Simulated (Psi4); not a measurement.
# A workflow on GaH2O (SMILES [O][GaH2])

Aim: a geometry optimisation (UPBEh-3c/def2-mSVP), then the harmonic vibrations of GaH2O. 

Program for the calculation: Psi4 1.11.

### Step 1. The molecule

GaH2O: 4 atoms, total charge 0, spin state doublet. SMILES: `[O][GaH2]`. The shape is that of a PBE0-D4/def2-TZVP optimisation. The run starts from this shape.

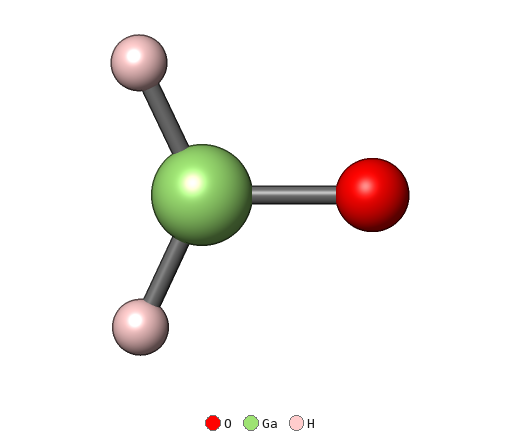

Viewed from a chosen angle; oxygen red, gallium green, hydrogen pink.

### Step 2. A geometry optimisation at UPBEh-3c/def2-mSVP (density fitting) (run 1)

Input file input.dat:

```
memory 1600 mb

molecule molecule1 {
  0 2
  O     -0.885700    -0.494600     1.322100
  Ga     0.078800     0.019500    -0.100900
  H     -0.675200    -0.040800    -1.460300
  H      1.537600     0.455600     0.218700
  units angstrom
}

set reference uks
set geom_maxiter 60

e_tot, wfn = opt('pbeh-3c', return_wfn=True)
```

On the command line:

```
$ psi4 -n 1 input.dat output.dat
```

output.dat:

```text
Psi4 1.11 release

gradient() will perform analytic gradient computation.

   => Loading Basis Set <=

    Name: DEF2-MSVP
    Role: ORBITAL
    Keyword: BASIS

   => PBEH3C: Empirical Dispersion <=

        s6 =       1.000000
        s8 =       0.000000
        a1 =       0.486000
        a2 =       4.500000

         ---------------------------------------------------------
                                   SCF
                              UKS Reference
                        1 Threads,   1525 MiB Core
         ---------------------------------------------------------

  ==> Geometry <==

    Molecular point group: c1
    Full point group: C1

    Geometry (in Angstrom), charge = 0, multiplicity = 2:

       Center              X                  Y                   Z               Mass
    ------------   -----------------  -----------------  -----------------  -----------------
         O           -0.795217347523    -0.423870032087     1.173243943558    15.994914619570
         GA           0.169282652477     0.090229967913    -0.249756056442    68.925573500000
         H           -0.584717347523     0.029929967913    -1.609156056442     1.007825032230
         H            1.628082652477     0.526329967913     0.069843943558     1.007825032230

  Running in c1 symmetry.

  Rotational constants: A =      4.20168  B =      0.38541  C =      0.35303 [cm^-1]
[... 141 lines left out ...]
   @DF-UKS iter   5: -2000.06939494582957   -3.75286e-03   2.16538e-04 DIIS/ADIIS
[... 22 lines left out ...]
   @S   Observed:                5.000000000E-01
[... 205 lines left out ...]
	Measures of convergence in internal coordinates in au.
[... 147 lines left out ...]
  Energy and wave function converged.
[... 55 lines left out ...]
 Dipole X            :          0.5414794           -0.1311666            0.4103128
[... 198 lines left out ...]
   @DF-UKS iter   5: -2000.06974064725932   -1.10413e-09   3.74588e-07 DIIS
[... 32 lines left out ...]
    DFT Exchange-Correlation Energy =     -48.9018586802659669
[... 215 lines left out ...]
   @DF-UKS iter   1: -2000.06974545325852    5.04437e-04   2.41927e-05 DIIS
[... 29 lines left out ...]
  @DF-UKS Final Energy: -2000.06974672779666
[... 132 lines left out ...]
	  Convergence Criteria     1.00e-06 *    3.00e-04 *             o    1.20e-03 *             o
[... 108 lines left out ...]
   @S^2 Observed:                7.558826433E-01
[... 128 lines left out ...]
    Weights Tolerance      =       1.00E-15
[... 45 lines left out ...]
	                                 ==> Convergence Check <==

	Measures of convergence in internal coordinates in au.

	Criteria marked as inactive (o), active & met (*), and active & unmet ( ).

	----------------------------------------------------------------------------------------------
	   Step    Total Energy     Delta E     Max Force     RMS Force      Max Disp      RMS Disp
	----------------------------------------------------------------------------------------------
	  Convergence Criteria     1.00e-06 *    3.00e-04 *             o    1.20e-03 *             o
	----------------------------------------------------------------------------------------------
	     5   -2000.06975087   -4.14e-06      1.41e-04 *    6.19e-05 o    1.15e-03 *    4.89e-04 o  ~
	----------------------------------------------------------------------------------------------

Next Geometry in Ang
	Fragment 1 (Ang)

	    O  -0.7912906712  -0.4219166448   1.1675338051
	   Ga   0.1680944251   0.0896126424  -0.2480160429
	    H  -0.5725886477   0.0329962825  -1.6032045426
	    H   1.6187879778   0.5245779518   0.0596304308

    Final optimized geometry and variables:
    Molecular point group: c1
    Full point group: C1

    Geometry (in Angstrom), charge = 0, multiplicity = 2:

    O           -0.791013747259    -0.421774209989     1.167123640207
    GA           0.168272374395     0.089728164280    -0.248283362228
    H           -0.573174062036     0.032786762999    -1.603135717831
    H            1.618918518923     0.524529514599     0.060239090192

    Psi4 run time: 0:00:12.96

[set-up sections that repeat, and orbital energies of the middle runs, are left out above]
```

On the terminal:

```text
Optimizer: Optimization complete!
```

Run time: 14 s. Hardware: 1 thread of Intel Xeon 6975P-C (Granite Rapids), shared host; peak memory 0.36 GiB.

Steps, from the record of the run:

| step | energy from the first frame kept (eV) | largest force (eV/Å) |
| --- | --- | --- |
| 0 | 0.0000 | 0.2136 |
| 1 | -0.0028 | 0.0581 |
| 2 | -0.0027 | 0.0536 |
| 3 | -0.0028 | 0.0819 |
| 4 | -0.0030 | 0.0077 |

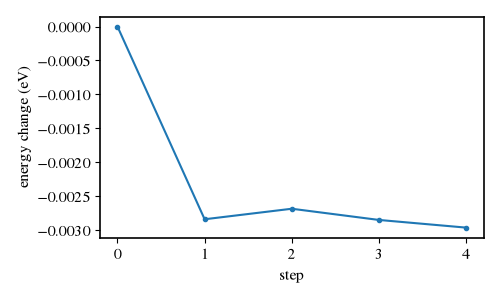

Energy along the run.

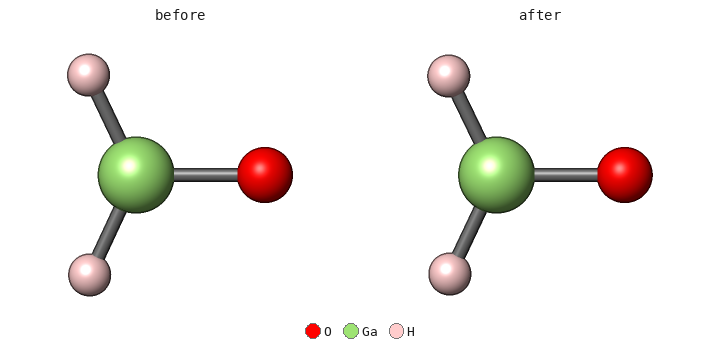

Before and after, at one scale.

After the run. Bond lengths: O1–Ga2 1.785 Å, Ga2–H3 1.546 Å, Ga2–H4 1.546 Å. Angles: O1–Ga2–H3 115.3°, O1–Ga2–H4 115.3°, H3–Ga2–H4 129.5°.

### Step 3. The harmonic vibrations at UPBEh-3c/def2-mSVP (density fitting) (run 2)

Input file gah2o.xyz:

```xyz
4
GaH2O
O     -0.881496    -0.492504     1.315980
Ga     0.077790     0.018998    -0.099427
H     -0.663657    -0.037943    -1.454280
H      1.528436     0.453800     0.209095
```

Input file job.py:

```python
import psi4

psi4.set_memory('1600 MB')
psi4.set_num_threads(1)
psi4.set_output_file('gah2o.out', False)

with open('gah2o.xyz') as f:
    atoms = ''.join(f.readlines()[2:])
mol = psi4.geometry('0 2\n' + atoms + 'symmetry c1')

psi4.set_options(dict(reference='uks', t=600.0, rotational_symmetry_number=2))

energy_value, wavefunction = psi4.frequency('PBEH-3C', return_wfn=True)
print(f'total energy {energy_value:.8f} hartree = {energy_value * 27.211386:.5f} eV')
print('wavenumbers / cm^-1:', wavefunction.frequencies().np.round(1))
```

On the command line:

```
$ python job.py
```

gah2o.out:

```text
Psi4 1.11 release

         ----------------------------------------------------------
                                   FINDIF
         ----------------------------------------------------------

  Using finite-differences of gradients to determine vibrational frequencies and
  normal modes. Resulting frequencies are only valid at stationary points.
    Generating geometries for use with 3-point formula.
    Displacement size will be 5.00e-03.
    Number of atoms is 4.
    Number of irreps is 1.
    Number of SALCs is 9.
    Translations projected? 1. Rotations projected? 0.
    Index of SALCs per irrep:
      1 :  0  1  2  3  4  5  6  7  8
    Number of SALCs per irrep:
      Irrep 1: 9
    Number of geometries (including reference) is 19.
    Number of displacements per irrep:
      Irrep 1: 18
 19 displacements needed ...

  //>>>>>>>>>>>>>>>>>>>>>>>>>>>>>>>>>>>//
  //    FiniteDifference Computations  //
  //<<<<<<<<<<<<<<<<<<<<<<<<<<<<<<<<<<<//

    -----------------------------------------------------------------------
                               Psi4 1.11 release

    h
    h
    h

    -----------------------------------------------------------------------

    Memory:     1.5 GiB
    Threads:    1
                ecpint, einsums, f̶o̶r̶t̶e̶, gauxc, gcp, g̶d̶m̶a̶, geometric, g̶p̶u̶_̶d̶f̶c̶c̶,
                i̶n̶t̶e̶g̶r̶a̶t̶o̶r̶x̶x̶, i̶p̶i̶, libefp, m̶d̶i̶, m̶p̶2̶d̶, m̶r̶c̶c̶, ooo,
[... 205 lines left out ...]
   @S   Expected:                5.000000000E-01
[... 457 lines left out ...]
   @DF-UKS iter   9: -2000.06975060390914   -1.33684e-06   4.97794e-06 DIIS
[... 393 lines left out ...]
                           Total Energy        Delta E     RMS |[F,P]|
[... 238 lines left out ...]
    Two-Electron Energy =                 934.7678625858002306
[... 376 lines left out ...]
   @DF-UKS iter  15: -2000.06974968337158   -2.61480e-11   1.34507e-08 DIIS
[... 394 lines left out ...]
   @DF-UKS iter   1: -1998.46596142482122   -2.39658e+00   4.70479e-02 DIIS/ADIIS
[... 253 lines left out ...]
    DFT Exchange-Correlation Energy =     -48.9018770632561726
[... 376 lines left out ...]
   @DF-UKS iter  14: -2000.06974996694930   -3.06954e-11   2.61882e-08 DIIS
[... 410 lines left out ...]
   @DF-UKS iter SAD: -1996.07104980113490   -1.99607e+03   0.00000e+00
[... 253 lines left out ...]
    One-Electron Energy =               -2983.8681633681503627
[... 360 lines left out ...]
   @DF-UKS iter  15: -2000.06974968967666   -5.00222e-12   1.00702e-08 DIIS
[... 421 lines left out ...]
    Translational S                         42.775 [cal/(mol K)]      178.971 [J/(mol K)]       0.06816627 [mEh/K] (mol. weight = 86.9361 [u], P = 101325.00 [Pa])
[... 40 lines left out ...]
  Enthalpy, H_trans = E_trans + k_B * T = E_trans + P * V
    Electronic contrib to H beyond E_e       0.000 [kcal/mol]        0.000 [kJ/mol]       0.00000000 [Eh]
    Translational contrib to H               2.981 [kcal/mol]       12.472 [kJ/mol]       0.00475022 [Eh]
    Rotational contrib to H                  1.788 [kcal/mol]        7.483 [kJ/mol]       0.00285013 [Eh]
    Vibrational contrib to H                11.723 [kcal/mol]       49.048 [kJ/mol]       0.01868148 [Eh]
  Correction H                              16.492 [kcal/mol]       69.003 [kJ/mol]       0.02628182 [Eh]
  Total H, Enthalpy at  600.00 [K]                                                    -2000.04346905 [Eh]
  *** Absolute enthalpy, not an enthalpy of formation ***

  Gibbs free energy, G = H - T * S
    Electronic contrib to G beyond E_e      -0.826 [kcal/mol]       -3.458 [kJ/mol]      -0.00131704 [Eh]
    Translational contrib to G             -22.684 [kcal/mol]      -94.911 [kJ/mol]      -0.03614955 [Eh]
    Rotational contrib to G                -10.956 [kcal/mol]      -45.840 [kJ/mol]      -0.01745942 [Eh]
    Vibrational contrib to G                 8.287 [kcal/mol]       34.673 [kJ/mol]       0.01320620 [Eh]
  Correction G                             -26.180 [kcal/mol]     -109.535 [kJ/mol]      -0.04171981 [Eh]
  Total G, Gibbs energy at  600.00 [K]                                                -2000.11147068 [Eh]
  *** Absolute Gibbs energy, not a free energy of formation ***

[set-up sections that repeat, and orbital energies of the middle runs, are left out above]
```

On the terminal:

```text
Warning: used thermodynamics relations inappropriate for low-frequency modes: ['444.4993']
total energy -2000.06975087 hartree = -54424.67002 eV
wavenumbers / cm^-1: [ 444.5  628.2  699.2  741.4 2088.5 2094.3]
```

Wall time 59 s (1 thread of Intel Xeon 6975P-C (Granite Rapids), shared host); peak memory 0.39 GiB.

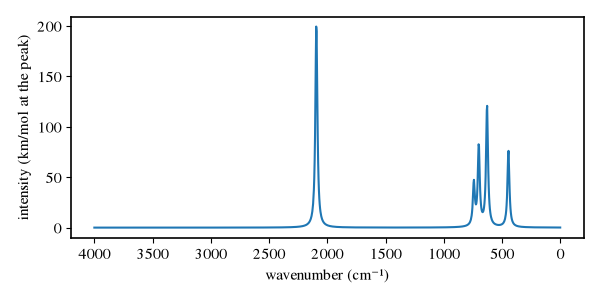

Harmonic infrared spectrum, unscaled, lines broadened by 10 cm⁻¹.

### Step 4. Summary of results

| quantity | value |
| --- | --- |
| run 1, UPBEh-3c/def2-mSVP: total energy at the end | -2000.06975 Eh |
| run 1, UPBEh-3c/def2-mSVP: dipole moment | 1.92 D |
| run 1, UPBEh-3c/def2-mSVP: HOMO energy (highest over α and β) | -9.77 eV |
| run 1, UPBEh-3c/def2-mSVP: LUMO energy (lowest over α and β) | -2.44 eV |
| run 1, UPBEh-3c/def2-mSVP: ⟨S²⟩ | 0.756 |
| run 2, UPBEh-3c/def2-mSVP: lowest harmonic wavenumber | 444 cm⁻¹ |
| run 2, UPBEh-3c/def2-mSVP: highest harmonic wavenumber | 2094 cm⁻¹ |
| run 2, UPBEh-3c/def2-mSVP: zero-point energy | 40.1 kJ/mol |
| run 2, UPBEh-3c/def2-mSVP: ideal-gas entropy at 600 K (symmetry number 2 as used) | 71.1 cal/(mol K) |

In words: The optimisation (run 1, UPBEh-3c/def2-mSVP) took 5 steps and changed the energy by -0.003 eV. All 6 modes are real, so the shape is a minimum at this level.
